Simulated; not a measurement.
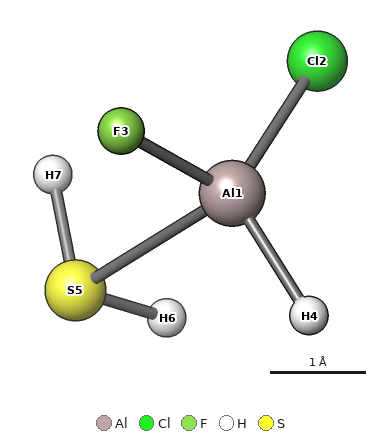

*The structure as given in the input (ball-and-stick view, seen at a tilt; atoms are numbered from 1 in the order of the input). Sticks mark near contacts.*

**Run report: AlH₃SClF, nudged elastic band (part 1 of 2)**

System: AlH₃SClF.
Method: RKS PBE-D4/def2-SVP.

The run did not end well. It belongs to a series of runs on one base structure; here: band between the two ends.

Input file
```yaml
crystal:
  periodic: [false, false, false]
  atoms:
    - { symbol: Al, position_ang: [-0.040211, -0.045634, 0.070883] }
    - { symbol: Cl, position_ang: [-0.501938, 0.42738, 2.104409] }
    - { symbol: F, position_ang: [1.571053, 0.188505, -0.3642] }
    - { symbol: H, position_ang: [-1.172124, 0.045573, -1.036401] }
    - { symbol: S, position_ang: [0.128959, -2.594703, 0.404228] }
    - { symbol: H, position_ang: [-1.096075, -2.707693, 0.994343] }
    - { symbol: H, position_ang: [0.743635, -2.437328, 1.612939] }
basis:
  gaussian: { orbitals: def2-SVP }
hamiltonian:
  xc: pbe
  dispersion: d4
neb:
  order_check: false
  images: 5
  f_tol: 0.05
  max_iterations: 60
  optimiser: lbfgs
  climbing: immediate
  final_atoms:
    - { symbol: Al, position_ang: [-0.13866417, -0.07151445, 0.0909752] }
    - { symbol: Cl, position_ang: [-0.98427481, 0.4836142, 1.97714701] }
    - { symbol: F, position_ang: [1.55249187, -0.09647233, 0.06824747] }
    - { symbol: H, position_ang: [-0.92527449, 0.20485152, -1.25539359] }
    - { symbol: S, position_ang: [-0.2897695, -2.62772682, 0.44027898] }
    - { symbol: H, position_ang: [-0.6279977, -2.4123635, 1.74658668] }
    - { symbol: H, position_ang: [1.04678779, -2.60428862, 0.71835926] }
  initial_path:
    images:
      - { positions_ang: [[-0.040211, -0.045634, 0.070883], [-0.501938, 0.42738, 2.104409], [1.571053, 0.188505, -0.3642], [-1.172124, 0.045573, -1.036401], [0.128959, -2.594703, 0.404228], [-1.096075, -2.707693, 0.994343], [0.743635, -2.437328, 1.612939]] }
      - { positions_ang: [[-0.01038023, -0.03602053, 0.03932349], [-0.34017411, 0.30167765, 2.25443596], [1.5583702, 0.09605321, -0.51931461], [-1.20825702, 0.03343904, -0.9705984], [0.10293033, -2.53787876, 0.55168679], [-0.96817306, -2.88184755, 0.66068994], [0.49898289, -2.09932306, 1.76997782]] }
      - { positions_ang: [[0.01945054, -0.02640707, 0.00776398], [-0.17841021, 0.17597529, 2.40446291], [1.54568739, 0.00360142, -0.67442921], [-1.24439003, 0.02130508, -0.90479579], [0.07690166, -2.48105451, 0.69914558], [-0.84027112, -3.05600209, 0.32703689], [0.25433077, -1.76131812, 1.92701665]] }
      - { positions_ang: [[0.04928131, -0.0167936, -0.02379554], [-0.01664632, 0.05027294, 2.55448987], [1.53300459, -0.08885037, -0.82954382], [-1.28052305, 0.00917111, -0.83899319], [0.050873, -2.42423027, 0.84660437], [-0.71236918, -3.23015664, -0.00661617], [0.00967866, -1.42331317, 2.08405547]] }
      - { positions_ang: [[-0.01336718, -0.03503388, 0.01446138], [-0.33918915, 0.19472002, 2.36204225], [1.53950035, -0.09139102, -0.53028006], [-1.16210686, 0.07439792, -0.97779332], [-0.0626745, -2.49206245, 0.71116257], [-0.68424535, -2.95755893, 0.57778478], [0.3553817, -1.81697166, 1.6288234]] }
      - { positions_ang: [[-0.07601567, -0.05327417, 0.05271829], [-0.66173198, 0.33916711, 2.16959463], [1.54599611, -0.09393168, -0.23101629], [-1.04369068, 0.13962472, -1.11659346], [-0.176222, -2.55989464, 0.57572077], [-0.65612152, -2.68496121, 1.16218573], [0.70108475, -2.21063014, 1.17359133]] }
      - { positions_ang: [[-0.13866417, -0.07151445, 0.0909752], [-0.98427481, 0.4836142, 1.97714701], [1.55249187, -0.09647233, 0.06824747], [-0.92527449, 0.20485152, -1.25539359], [-0.2897695, -2.62772682, 0.44027898], [-0.6279977, -2.4123635, 1.74658668], [1.04678779, -2.60428862, 0.71835926]] }
```

Run on 1 thread of Intel Xeon (Granite Rapids), 32 GiB of memory available, shared host.

Launched with:
```bash
dft run input.yaml --threads 1 --pin off --max-ram 2048MiB --backend cpu --events-out ev --progress --plain --runs-dir out
```

The program's output
```
Engine: dft, x86_64-unknown-linux-gnu
Functional definition: PBE
  parameter kappa = 0.804
  parameter beta = 0.06672455060314922
  exchange = pbe_x(kappa = kappa, mu = beta*pi^2/3)
  correlation = pbe_c(beta = beta)
915 factors; their error is unknown
mean field evaluation 1: about -32694.1903 eV, gradient 3.9e1 eV
mean field evaluation 2: about -32681.5543 eV, gradient 9.8e1 eV
mean field evaluation 4: about -32696.9726 eV, gradient 3.2e0 eV
mean field evaluation 8: about -32696.9966 eV, gradient 5.5e-2 eV
mean field evaluation 16: about -32696.9407 eV, gradient 6.1e-5 eV
mean field -32696.94070061 eV, -1201.5904079650 hartree, gradient 6.1e-5 eV, S^2 0.000000; 0 other end points of the search recorded, 0 dependent functions left out
the calculation of the forces begins
reference -32696.94073877 eV, -1201.5904093673 hartree; 29, 29 occupied and 54, 54 virtual orbitals, 915 factors
915 factors; their error is unknown
mean field evaluation 32: about -32696.9711 eV, gradient 1.3e-5 eV
mean field -32696.97106420 eV, -1201.5915238062 hartree, gradient 1.3e-5 eV, S^2 0.000000; 0 other end points of the search recorded, 0 dependent functions left out
[... from here on the field's lines of each further geometry are left out, up to the last ...]
NEB iter   1: max|band force component| = 6.212e1 eV/Å  barrier→ = 16.3648 eV  barrier← = 16.3952 eV  CI = image 5  Δτ_max = 0.2000 Å  (172 SCF iters)
NEB iter   2: max|band force component| = 1.504e1 eV/Å  barrier→ = 3.8734 eV  barrier← = 3.9039 eV  CI = image 4  Δτ_max = 0.2000 Å  (145 SCF iters)
NEB iter   3: max|band force component| = 2.316e0 eV/Å  barrier→ = 1.6950 eV  barrier← = 1.7255 eV  CI = image 3  Δτ_max = 0.0344 Å  (145 SCF iters)
NEB iter   4: max|band force component| = 2.009e0 eV/Å  barrier→ = 1.5253 eV  barrier← = 1.5558 eV  CI = image 3  Δτ_max = 0.1613 Å  (134 SCF iters)
NEB iter   5: max|band force component| = 1.112e0 eV/Å  barrier→ = 1.0160 eV  barrier← = 1.0465 eV  CI = image 3  Δτ_max = 0.0793 Å  (141 SCF iters)
NEB iter   6: max|band force component| = 1.198e0 eV/Å  barrier→ = 0.8231 eV  barrier← = 0.8536 eV  CI = image 3  Δτ_max = 0.0217 Å  (137 SCF iters)
NEB iter   7: max|band force component| = 7.585e-1 eV/Å  barrier→ = 0.7914 eV  barrier← = 0.8219 eV  CI = image 3  Δτ_max = 0.0552 Å  (137 SCF iters)
NEB iter   8: max|band force component| = 9.456e-1 eV/Å  barrier→ = 0.6981 eV  barrier← = 0.7286 eV  CI = image 3  Δτ_max = 0.0143 Å  (134 SCF iters)
NEB iter   9: max|band force component| = 4.429e-1 eV/Å  barrier→ = 0.6833 eV  barrier← = 0.7138 eV  CI = image 3  Δτ_max = 0.0369 Å  (126 SCF iters)
NEB iter  10: max|band force component| = 5.907e-1 eV/Å  barrier→ = 0.6303 eV  barrier← = 0.6608 eV  CI = image 3  Δτ_max = 0.0100 Å  (137 SCF iters)
NEB iter  11: max|band force component| = 4.256e-1 eV/Å  barrier→ = 0.6176 eV  barrier← = 0.6481 eV  CI = image 3  Δτ_max = 0.0691 Å  (122 SCF iters)
NEB iter  12: max|band force component| = 9.925e-1 eV/Å  barrier→ = 0.5317 eV  barrier← = 0.5621 eV  CI = image 3  Δτ_max = 0.0149 Å  (135 SCF iters)
NEB iter  13: max|band force component| = 5.605e-1 eV/Å  barrier→ = 0.5183 eV  barrier← = 0.5488 eV  CI = image 3  Δτ_max = 0.0359 Å  (121 SCF iters)
NEB iter  14: max|band force component| = 6.006e-1 eV/Å  barrier→ = 0.4750 eV  barrier← = 0.5055 eV  CI = image 3  Δτ_max = 0.0116 Å  (131 SCF iters)
NEB iter  15: max|band force component| = 6.148e-1 eV/Å  barrier→ = 0.4607 eV  barrier← = 0.4911 eV  CI = image 3  Δτ_max = 0.0117 Å  (119 SCF iters)
NEB iter  16: max|band force component| = 6.230e-1 eV/Å  barrier→ = 0.4461 eV  barrier← = 0.4766 eV  CI = image 3  Δτ_max = 0.0117 Å  (106 SCF iters)
NEB iter  17: max|band force component| = 6.286e-1 eV/Å  barrier→ = 0.4315 eV  barrier← = 0.4620 eV  CI = image 3  Δτ_max = 0.0117 Å  (102 SCF iters)
NEB iter  18: max|band force component| = 6.321e-1 eV/Å  barrier→ = 0.4169 eV  barrier← = 0.4474 eV  CI = image 3  Δτ_max = 0.0117 Å  (100 SCF iters)
NEB iter  19: max|band force component| = 6.335e-1 eV/Å  barrier→ = 0.4024 eV  barrier← = 0.4329 eV  CI = image 3  Δτ_max = 0.0116 Å  (100 SCF iters)
NEB iter  20: max|band force component| = 6.327e-1 eV/Å  barrier→ = 0.3880 eV  barrier← = 0.4185 eV  CI = image 3  Δτ_max = 0.2000 Å  (98 SCF iters)
NEB iter  21: max|band force component| = 5.014e-1 eV/Å  barrier→ = 0.1757 eV  barrier← = 0.2061 eV  CI = image 3  Δτ_max = 0.2000 Å  (136 SCF iters)
NEB iter  22: max|band force component| = 2.205e0 eV/Å  barrier→ = 0.1985 eV  barrier← = 0.2290 eV  CI = image 3  Δτ_max = 0.0361 Å  (132 SCF iters)
NEB iter  23: max|band force component| = 5.027e-1 eV/Å  barrier→ = 0.0912 eV  barrier← = 0.1217 eV  CI = image 3  Δτ_max = 0.0150 Å  (121 SCF iters)
NEB iter  24: max|band force component| = 1.621e-1 eV/Å  barrier→ = 0.0789 eV  barrier← = 0.1094 eV  CI = image 3  Δτ_max = 0.0071 Å  (119 SCF iters)
NEB iter  25: max|band force component| = 1.818e-1 eV/Å  barrier→ = 0.0762 eV  barrier← = 0.1066 eV  CI = image 3  Δτ_max = 0.0034 Å  (106 SCF iters)
NEB iter  26: max|band force component| = 1.611e-1 eV/Å  barrier→ = 0.0747 eV  barrier← = 0.1052 eV  CI = image 3  Δτ_max = 0.0397 Å  (91 SCF iters)
NEB iter  27: max|band force component| = 2.476e-1 eV/Å  barrier→ = 0.0643 eV  barrier← = 0.0948 eV  CI = image 3  Δτ_max = 0.0044 Å  (135 SCF iters)
NEB iter  28: max|band force component| = 1.384e-1 eV/Å  barrier→ = 0.0619 eV  barrier← = 0.0924 eV  CI = image 3  Δτ_max = 0.0076 Å  (112 SCF iters)
NEB iter  29: max|band force component| = 1.792e-1 eV/Å  barrier→ = 0.0602 eV  barrier← = 0.0906 eV  CI = image 3  Δτ_max = 0.0026 Å  (113 SCF iters)
NEB iter  30: max|band force component| = 1.598e-1 eV/Å  barrier→ = 0.0594 eV  barrier← = 0.0899 eV  CI = image 3  Δτ_max = 0.0229 Å  (88 SCF iters)
NEB iter  31: max|band force component| = 2.035e-1 eV/Å  barrier→ = 0.0555 eV  barrier← = 0.0860 eV  CI = image 3  Δτ_max = 0.0034 Å  (128 SCF iters)
NEB iter  32: max|band force component| = 1.223e-1 eV/Å  barrier→ = 0.0539 eV  barrier← = 0.0844 eV  CI = image 3  Δτ_max = 0.0072 Å  (102 SCF iters)
NEB iter  33: max|band force component| = 1.566e-1 eV/Å  barrier→ = 0.0527 eV  barrier← = 0.0832 eV  CI = image 3  Δτ_max = 0.0022 Å  (106 SCF iters)
NEB iter  34: max|band force component| = 1.393e-1 eV/Å  barrier→ = 0.0521 eV  barrier← = 0.0826 eV  CI = image 3  Δτ_max = 0.0198 Å  (88 SCF iters)
NEB iter  35: max|band force component| = 2.003e-1 eV/Å  barrier→ = 0.0497 eV  barrier← = 0.0802 eV  CI = image 3  Δτ_max = 0.0033 Å  (129 SCF iters)
NEB iter  36: max|band force component| = 1.044e-1 eV/Å  barrier→ = 0.0483 eV  barrier← = 0.0787 eV  CI = image 3  Δτ_max = 0.0061 Å  (102 SCF iters)
NEB iter  37: max|band force component| = 1.353e-1 eV/Å  barrier→ = 0.0474 eV  barrier← = 0.0779 eV  CI = image 3  Δτ_max = 0.0019 Å  (106 SCF iters)
NEB iter  38: max|band force component| = 1.210e-1 eV/Å  barrier→ = 0.0470 eV  barrier← = 0.0775 eV  CI = image 3  Δτ_max = 0.0199 Å  (88 SCF iters)
NEB iter  39: max|band force component| = 2.068e-1 eV/Å  barrier→ = 0.0453 eV  barrier← = 0.0758 eV  CI = image 3  Δτ_max = 0.0034 Å  (130 SCF iters)
NEB iter  40: max|band force component| = 8.651e-2 eV/Å  barrier→ = 0.0439 eV  barrier← = 0.0744 eV  CI = image 3  Δτ_max = 0.0055 Å  (103 SCF iters)
NEB iter  41: max|band force component| = 1.154e-1 eV/Å  barrier→ = 0.0434 eV  barrier← = 0.0739 eV  CI = image 3  Δτ_max = 0.0017 Å  (106 SCF iters)
NEB iter  42: max|band force component| = 1.033e-1 eV/Å  barrier→ = 0.0431 eV  barrier← = 0.0736 eV  CI = image 3  Δτ_max = 0.0220 Å  (88 SCF iters)
NEB iter  43: max|band force component| = 2.413e-1 eV/Å  barrier→ = 0.0428 eV  barrier← = 0.0733 eV  CI = image 3  Δτ_max = 0.0041 Å  (130 SCF iters)
NEB iter  44: max|band force component| = 1.129e-1 eV/Å  barrier→ = 0.0410 eV  barrier← = 0.0714 eV  CI = image 3  Δτ_max = 0.0056 Å  (112 SCF iters)
NEB iter  45: max|band force component| = 1.052e-1 eV/Å  barrier→ = 0.0407 eV  barrier← = 0.0712 eV  CI = image 3  Δτ_max = 0.0122 Å  (106 SCF iters)
NEB iter  46: max|band force component| = 2.585e-1 eV/Å  barrier→ = 0.0414 eV  barrier← = 0.0719 eV  CI = image 3  Δτ_max = 0.0040 Å  (122 SCF iters)
NEB iter  47: max|band force component| = 1.144e-1 eV/Å  barrier→ = 0.0404 eV  barrier← = 0.0709 eV  CI = image 3  Δτ_max = 0.0066 Å  (103 SCF iters)
NEB iter  48: max|band force component| = 1.779e-1 eV/Å  barrier→ = 0.0408 eV  barrier← = 0.0713 eV  CI = image 3  Δτ_max = 0.0030 Å  (113 SCF iters)
NEB iter  49: max|band force component| = 1.436e-1 eV/Å  barrier→ = 0.0405 eV  barrier← = 0.0710 eV  CI = image 3  Δτ_max = 0.0174 Å  (88 SCF iters)
NEB iter  50: max|band force component| = 2.930e-1 eV/Å  barrier→ = 0.0423 eV  barrier← = 0.0728 eV  CI = image 3  Δτ_max = 0.0045 Å  (121 SCF iters)
NEB iter  51: max|band force component| = 1.426e-1 eV/Å  barrier→ = 0.0414 eV  barrier← = 0.0718 eV  CI = image 3  Δτ_max = 0.0107 Å  (103 SCF iters)
NEB iter  52: max|band force component| = 2.740e-1 eV/Å  barrier→ = 0.0430 eV  barrier← = 0.0735 eV  CI = image 3  Δτ_max = 0.0043 Å  (119 SCF iters)
NEB iter  53: max|band force component| = 2.123e-1 eV/Å  barrier→ = 0.0422 eV  barrier← = 0.0727 eV  CI = image 3  Δτ_max = 0.0167 Å  (102 SCF iters)
NEB iter  54: max|band force component| = 3.080e-1 eV/Å  barrier→ = 0.0442 eV  barrier← = 0.0747 eV  CI = image 3  Δτ_max = 0.0047 Å  (122 SCF iters)
NEB iter  55: max|band force component| = 1.766e-1 eV/Å  barrier→ = 0.0434 eV  barrier← = 0.0739 eV  CI = image 3  Δτ_max = 0.0164 Å  (103 SCF iters)
NEB iter  56: max|band force component| = 3.836e-1 eV/Å  barrier→ = 0.0474 eV  barrier← = 0.0779 eV  CI = image 3  Δτ_max = 0.0060 Å  (123 SCF iters)
NEB iter  57: max|band force component| = 2.788e-1 eV/Å  barrier→ = 0.0452 eV  barrier← = 0.0757 eV  CI = image 3  Δτ_max = 0.0159 Å  (119 SCF iters)
NEB iter  58: max|band force component| = 3.124e-1 eV/Å  barrier→ = 0.0469 eV  barrier← = 0.0774 eV  CI = image 3  Δτ_max = 0.0047 Å  (119 SCF iters)
NEB iter  59: max|band force component| = 2.137e-1 eV/Å  barrier→ = 0.0463 eV  barrier← = 0.0767 eV  CI = image 3  Δτ_max = 0.0259 Å  (101 SCF iters)
the calculation of the forces begins
reference -32696.92393302 eV, -1201.5897917675 hartree; 29, 29 occupied and 54, 54 virtual orbitals, 915 factors
these checks for a lower state are left out or cut short: starts, cluster_reference, orbital_swaps, neighbouring_geometries, increment
915 factors; their error is unknown
mean field -32696.93812168 eV, -1201.5903131911 hartree, gradient 1.5e-5 eV, S^2 0.000000; 0 other end points of the search recorded, 0 dependent functions left out
the calculation of the forces begins
reference -32696.93815986 eV, -1201.5903145942 hartree; 29, 29 occupied and 54, 54 virtual orbitals, 915 factors
NEB iter  60: max|band force component| = 5.280e-1 eV/Å  barrier→ = 0.0553 eV  barrier← = 0.0858 eV  CI = image 3  Δτ_max = 0.0083 Å  (136 SCF iters)
```
